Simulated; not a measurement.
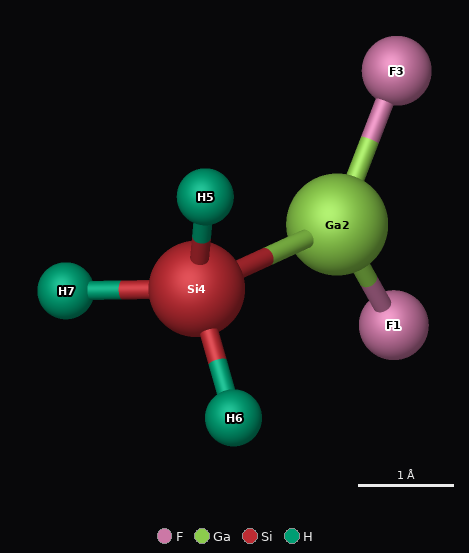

*The structure as given in the input (ball-and-stick view, seen at a tilt; atoms are numbered from 1 in the order of the input). Sticks mark near contacts.*

Bond lengths as drawn: F–Ga 1.75 Å, Ga–Si 2.39 Å and H–Si 1.48 Å.

**Run report: GaSiH3F2, geometry relaxation**

- system: GaSiH3F2
- method: HF/6-31G*, RHF

The geometry comes from this level: PBE0-D4/def2-TZVP. Figures and captions count atoms from 1; the log counts them from 0 in places.

Input file:
```yaml
crystal:
  periodic: [false, false, false]
  atoms:
    - {symbol: F, position_ang: [0.337700, -1.716900, 2.042000]}
    - {symbol: Ga, position_ang: [0.749800, -0.872200, 0.566000]}
    - {symbol: F, position_ang: [2.304600, -1.409500, -0.029300]}
    - {symbol: Si, position_ang: [-0.636100, 0.761900, -0.486900]}
    - {symbol: H, position_ang: [0.191200, 1.594100, -1.392900]}
    - {symbol: H, position_ang: [-1.267600, 1.599600, 0.561500]}
    - {symbol: H, position_ang: [-1.679500, 0.043100, -1.260400]}
basis:
  gaussian: {orbitals: "6-31G*"}
hamiltonian: {xc: hf}
relax: {f_tol: 0.002}
output: {orbitals: {seedname: orbitals}}
```

Machine: 1 thread of Arm Neoverse V1, 24 GiB of memory available, shared host.

Command:
```bash
dft run job.yaml --threads 1 --pin off --max-ram 3480MiB --events-out events.jsonl --progress --plain --runs-dir runs
```

What the program printed:
```
The last accepted step is kept in runs//last_step.txt (removed where the run ends without a failure and the disk answers)
Functional definition: HF
  name "HF"
  exchange = exact_x
  correlation = 0
893 factors; integrals over basis functions are off by at most 4.9e-4 eV
mean field evaluation 1: about -65646.1565 eV, gradient 4.2e1 eV
mean field evaluation 2: about -65646.2113 eV, gradient 4.2e1 eV
mean field evaluation 4: about -65650.0385 eV, gradient 2.7e0 eV
mean field evaluation 8: about -65650.0839 eV, gradient 6.5e-2 eV
mean field -65650.08395744 eV, -2412.5960862107 hartree, gradient 1.6e-5 eV, S^2 0.000000; 0 other end points of the search recorded, 0 dependent functions left out
the calculation of the forces begins
reference -65650.08395744 eV, -2412.5960862107 hartree; 33, 33 occupied and 57, 57 virtual orbitals, 893 factors
relax step   1: F+E_penalty+E_count = -65650.08395744 eV  Δ(F+E_penalty+E_count) = +0.000e0 eV  max|allowed force component| = 6.898e-1 eV/Å  Δτ_max = 0.0000 Å  (32 SCF iters, accepted)
these checks for a lower state are left out or cut short: starts, cluster_reference, orbital_swaps, neighbouring_geometries, increment
893 factors; integrals over basis functions are off by at most 4.8e-4 eV
mean field evaluation 16: about -65650.1032 eV, gradient 3.1e-4 eV
mean field -65650.10321113 eV, -2412.5967937706 hartree, gradient 2.6e-5 eV, S^2 0.000000; 0 other end points of the search recorded, 0 dependent functions left out
the calculation of the forces begins
reference -65650.10321113 eV, -2412.5967937706 hartree; 33, 33 occupied and 57, 57 virtual orbitals, 893 factors
relax step   2: F+E_penalty+E_count = -65650.10321113 eV  Δ(F+E_penalty+E_count) = -1.925e-2 eV  max|allowed force component| = 2.202e-1 eV/Å  Δτ_max = 0.0369 Å  (32 SCF iters, accepted)
these checks for a lower state are left out or cut short: starts, cluster_reference, orbital_swaps, neighbouring_geometries, increment
893 factors; integrals over basis functions are off by at most 4.8e-4 eV
mean field -65650.10514398 eV, -2412.5968648017 hartree, gradient 2.7e-5 eV, S^2 0.000000; 0 other end points of the search recorded, 0 dependent functions left out
the calculation of the forces begins
reference -65650.10514398 eV, -2412.5968648017 hartree; 33, 33 occupied and 57, 57 virtual orbitals, 893 factors
relax step   3: F+E_penalty+E_count = -65650.10514398 eV  Δ(F+E_penalty+E_count) = -1.933e-3 eV  max|allowed force component| = 7.579e-2 eV/Å  Δτ_max = 0.0231 Å  (32 SCF iters, accepted)
these checks for a lower state are left out or cut short: starts, cluster_reference, orbital_swaps, neighbouring_geometries, increment
893 factors; integrals over basis functions are off by at most 4.8e-4 eV
mean field evaluation 32: about -65650.1051 eV, gradient 2.6e-5 eV
mean field -65650.10506298 eV, -2412.5968618250 hartree, gradient 2.7e-5 eV, S^2 0.000000; 0 other end points of the search recorded, 0 dependent functions left out
the calculation of the forces begins
reference -65650.10506298 eV, -2412.5968618250 hartree; 33, 33 occupied and 57, 57 virtual orbitals, 893 factors
relax step   4: F+E_penalty+E_count = -65650.10506298 eV  Δ(F+E_penalty+E_count) = +8.100e-5 eV  max|allowed force component| = 7.117e-2 eV/Å  Δτ_max = 0.0223 Å  (32 SCF iters, rejected (line search))
these checks for a lower state are left out or cut short: starts, cluster_reference, orbital_swaps, neighbouring_geometries, increment
893 factors; integrals over basis functions are off by at most 4.8e-4 eV
mean field -65650.10620627 eV, -2412.5969038401 hartree, gradient 1.8e-5 eV, S^2 0.000000; 0 other end points of the search recorded, 0 dependent functions left out
the calculation of the forces begins
reference -65650.10620627 eV, -2412.5969038401 hartree; 33, 33 occupied and 57, 57 virtual orbitals, 893 factors
relax step   5: F+E_penalty+E_count = -65650.10620627 eV  Δ(F+E_penalty+E_count) = -1.062e-3 eV  max|allowed force component| = 2.693e-2 eV/Å  Δτ_max = 0.0110 Å  (26 SCF iters, accepted)
these checks for a lower state are left out or cut short: starts, cluster_reference, orbital_swaps, neighbouring_geometries, increment
893 factors; integrals over basis functions are off by at most 4.8e-4 eV
mean field -65650.10638249 eV, -2412.5969103160 hartree, gradient 1.3e-5 eV, S^2 0.000000; 0 other end points of the search recorded, 0 dependent functions left out
the calculation of the forces begins
reference -65650.10638249 eV, -2412.5969103160 hartree; 33, 33 occupied and 57, 57 virtual orbitals, 893 factors
relax step   6: F+E_penalty+E_count = -65650.10638249 eV  Δ(F+E_penalty+E_count) = -1.762e-4 eV  max|allowed force component| = 5.129e-4 eV/Å  Δτ_max = 0.0063 Å  (25 SCF iters, accepted)
```

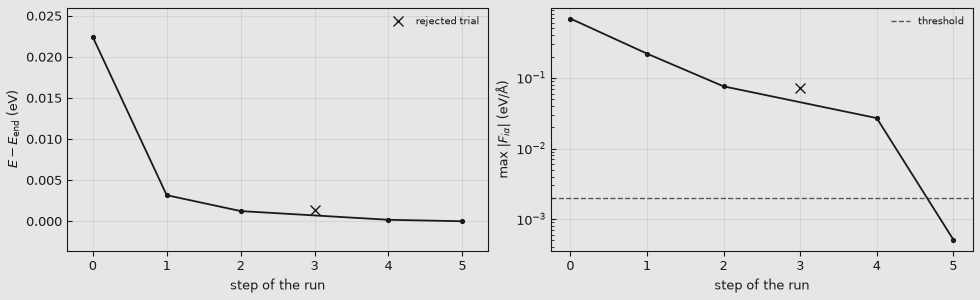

*Progress of the relaxation, step by step (the first geometry is step 0 here and step 1 in the log).*

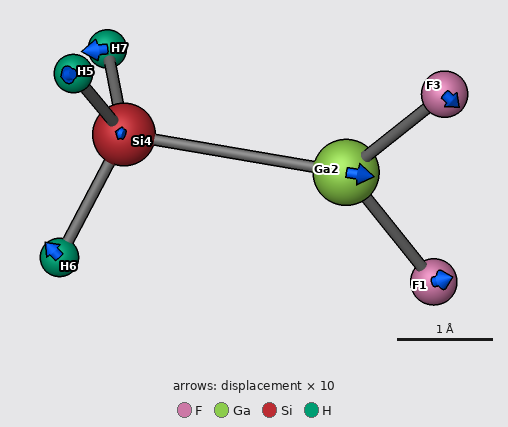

*The starting structure with the displacements as blue arrows, magnified 10 times (ball-and-stick view, seen at a tilt). The two geometries are laid on each other by the best rigid fit.*

The largest move after the best rigid fit is that of Ga2, 0.031 Å. By element the largest moves are Ga 0.031 Å, H 0.029 Å, F 0.025 Å, Si 0.011 Å. Among the contacts that change: Ga2–Si4 2.387 → 2.429 Å, F1–Ga2 1.750 → 1.732 Å, Si4–H5 1.483 → 1.472 Å. Over 5 geometry steps the energy falls by 0.022 eV. The largest force component goes from 0.69 to 0.00051 eV/Å. The line search rejected the trial step at point 3 (counted from 0) and went back. (Atoms are counted from 1 in the order of the input.)

```
893 factors; integrals over basis functions are off by at most 4.8e-4 eV
mean field -65650.10638249 eV, -2412.5969103160 hartree, gradient 1.3e-5 eV, S^2 0.000000; 1 other end points of the search recorded, 0 dependent functions left out
the calculation of the forces begins
reference -65650.10638249 eV, -2412.5969103160 hartree; 33, 33 occupied and 57, 57 virtual orbitals, 893 factors
Total energy: -65650.10638249 eV, -2412.5969103160 hartree
Atom 0 at     0.359948    -1.729226     2.041604 Å, force    -0.000201    -0.000256    -0.000057 eV/Å
Atom 1 at     0.766721    -0.894566     0.579478 Å, force     0.000107     0.000513     0.000132 eV/Å
Atom 2 at     2.307625    -1.420660    -0.010248 Å, force    -0.000016     0.000065    -0.000225 eV/Å
Atom 3 at    -0.644682     0.766695    -0.492486 Å, force    -0.000130     0.000171     0.000074 eV/Å
Atom 4 at     0.171114     1.599218    -1.392260 Å, force     0.000282    -0.000381    -0.000135 eV/Å
Atom 5 at    -1.272442     1.608192     0.540742 Å, force    -0.000142    -0.000135    -0.000026 eV/Å
Atom 6 at    -1.688183     0.070447    -1.266830 Å, force     0.000099     0.000024     0.000237 eV/Å
Dipole moment:    -0.414850     0.500473    -0.320028 e Å
```

Trajectory as extended XYZ (Å, eV, eV/Å), 6 frames, from step=1 to step=6:
```
7
Properties=species:S:1:pos:R:3:forces:R:3 step=1 energy=-65650.08396
F     0.3377   -1.7169    2.0420    0.1281   0.2424  -0.4326
Ga    0.7498   -0.8722    0.5660    0.5846  -0.6898   0.4469
F     2.3046   -1.4095   -0.0293   -0.4524   0.1505   0.1808
Si   -0.6361    0.7619   -0.4869   -0.3085   0.3346  -0.2258
H     0.1912    1.5941   -1.3929   -0.1553  -0.0927   0.1234
H    -1.2676    1.5996    0.5615    0.0752  -0.0908  -0.1844
H    -1.6795    0.0431   -1.2604    0.1284   0.1458   0.0918
7
Properties=species:S:1:pos:R:3:forces:R:3 step=2 energy=-65650.10321
F     0.3617   -1.7375    2.0487    0.0552   0.1302  -0.2048
Ga    0.7732   -0.8943    0.5833    0.1320  -0.1956   0.1022
F     2.3177   -1.4328   -0.0090   -0.2202   0.0912   0.0802
Si   -0.6429    0.7660   -0.4910   -0.0693   0.0792  -0.0516
H     0.1611    1.6072   -1.3959    0.0210  -0.0398   0.0293
H    -1.2796    1.6145    0.5334    0.0354  -0.0416   0.0101
H    -1.6910    0.0770   -1.2695    0.0460  -0.0235   0.0346
7
Properties=species:S:1:pos:R:3:forces:R:3 step=3 energy=-65650.10514
F     0.3652   -1.7261    2.0471   -0.0134  -0.0085  -0.0357
Ga    0.7587   -0.9076    0.5713    0.0501   0.0758   0.0569
F     2.3104   -1.4174   -0.0062   -0.0288  -0.0155  -0.0128
Si   -0.6451    0.7688   -0.4934   -0.0036  -0.0560  -0.0047
H     0.1707    1.6022   -1.3922    0.0063  -0.0070   0.0020
H    -1.2724    1.6094    0.5408    0.0042  -0.0077   0.0051
H    -1.6874    0.0708   -1.2674   -0.0148   0.0189  -0.0107
7
Properties=species:S:1:pos:R:3:forces:R:3 step=4 energy=-65650.10506 accepted=F
F     0.3434   -1.7231    2.0437    0.0571  -0.0240  -0.0148
Ga    0.7716   -0.8983    0.5818   -0.0611   0.0712  -0.0461
F     2.3110   -1.4133   -0.0224   -0.0105  -0.0313   0.0523
Si   -0.6424    0.7647   -0.4908    0.0228  -0.0159   0.0142
H     0.1721    1.5977   -1.3919   -0.0063  -0.0026   0.0021
H    -1.2700    1.6062    0.5430    0.0003  -0.0022  -0.0061
H    -1.6857    0.0662   -1.2634   -0.0024   0.0048  -0.0017
7
Properties=species:S:1:pos:R:3:forces:R:3 step=5 energy=-65650.10621
F     0.3614   -1.7279    2.0439   -0.0024  -0.0018  -0.0174
Ga    0.7640   -0.8995    0.5766    0.0199   0.0269   0.0221
F     2.3088   -1.4195   -0.0092   -0.0145  -0.0054  -0.0019
Si   -0.6445    0.7676   -0.4926   -0.0044  -0.0199  -0.0042
H     0.1709    1.6004   -1.3927    0.0015  -0.0035   0.0044
H    -1.2728    1.6083    0.5410    0.0042  -0.0029   0.0002
H    -1.6876    0.0707   -1.2669   -0.0043   0.0066  -0.0031
7
Properties=species:S:1:pos:R:3:forces:R:3 step=6 energy=-65650.10638
F     0.3599   -1.7292    2.0416   -0.0002  -0.0003  -0.0001
Ga    0.7667   -0.8946    0.5795    0.0001   0.0005   0.0001
F     2.3076   -1.4207   -0.0102    0.0000   0.0001  -0.0002
Si   -0.6447    0.7667   -0.4925   -0.0001   0.0002   0.0001
H     0.1711    1.5992   -1.3923    0.0003  -0.0004  -0.0001
H    -1.2724    1.6082    0.5407   -0.0001  -0.0001   0.0000
H    -1.6882    0.0704   -1.2668    0.0001   0.0000   0.0002
```

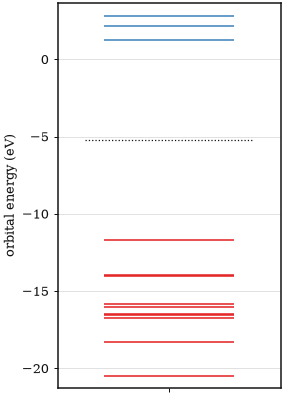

*Orbital energies near the frontier; the dotted line parts filled from empty levels, and levels within 0.02 eV of each other stand side by side.*

Highest filled −11.71 eV, lowest empty 1.24 eV, 12.95 eV apart.

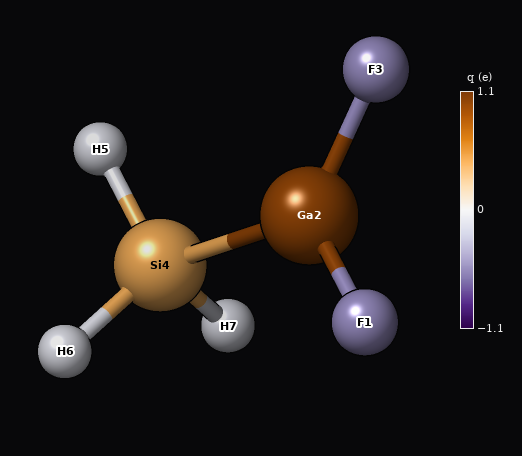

*Mulliken charges, as the colour of each atom (ball-and-stick view, seen at a tilt; atoms are numbered from 1 in the order of the input; Mulliken charges depend strongly on the basis).*

By element: F −0.57, Ga +1.02, Si +0.46 and H −0.11 e.

Summary:

```tsv
quantity	value
outcome	converged
total energy	−2412.596910 hartree
basis functions	90
largest force	0.001 eV/Å
SCF solution under orbital rotations	stable
HOMO	−11.71 eV
LUMO	1.24 eV
dipole moment	3.48 D
wall time	19 s
peak memory	0.18 GiB
```
